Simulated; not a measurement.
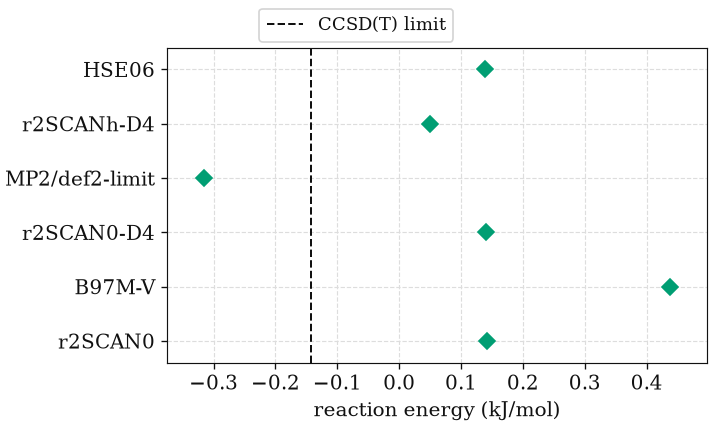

Electronic reaction energy of C₅H₆S (Cc1ccsc1) → C₅H₆S (Cc1cccs1) (SMILES in brackets) at several levels (functionals in def2-TZVPP unless a basis is named), isolated molecules at PBE0-D4 triple-zeta geometries, minima by their frequencies, no zero-point or thermal terms. The line is frozen-core CCSD(T) at the basis limit (MP2 extrapolated from triple and quadruple zeta, plus CCSD(T) less MP2 in a smaller set). No dispersion term is added to HSE06 and r2SCAN0.

Question: What do zero-point energy and temperature add?

Answer: Zero-point change 0.1 kJ/mol; at 298.15 K and 1 bar the CCSD(T) limit plus thermal terms gives an enthalpy of reaction of 0.1 and a free energy of −0.5 kJ/mol (harmonic PBE0-D4 modes, ideal gas).

Question: Give the values.

Answer:
| level | kJ/mol | less CCSD(T) limit |
| --- | --- | --- |
| HSE06 | 0.1 | 0.3 |
| r2SCANh-D4 | 0.0 | 0.2 |
| MP2/def2-limit | −0.3 | −0.2 |
| r2SCAN0-D4 | 0.1 | 0.3 |
| B97M-V | 0.4 | 0.6 |
| r2SCAN0 | 0.1 | 0.3 |
| CCSD(T) limit | −0.1 | 0.0 |
